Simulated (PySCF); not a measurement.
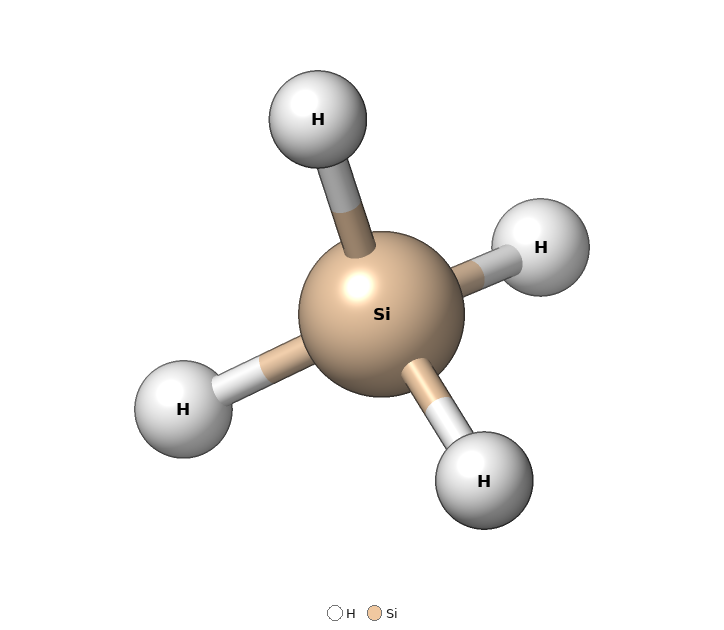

Computed geometry: PBE0-D4/def2-TZVP optimisation. No frequency run is at hand to confirm it as a minimum. Level of theory: RHF-CCSD(T), frozen core/def2-TZVPP, density fitting (PySCF 2.14.0).

Predict the main results.

The species is SiH4.
- T1 diagnostic: 0.011

Time and hardware: the CCSD(T)/def2-TZVPP run behind this (5 atoms in its input) took 9.5 s on 4 threads of Arm Neoverse V1. The host was shared, so the time is rough.
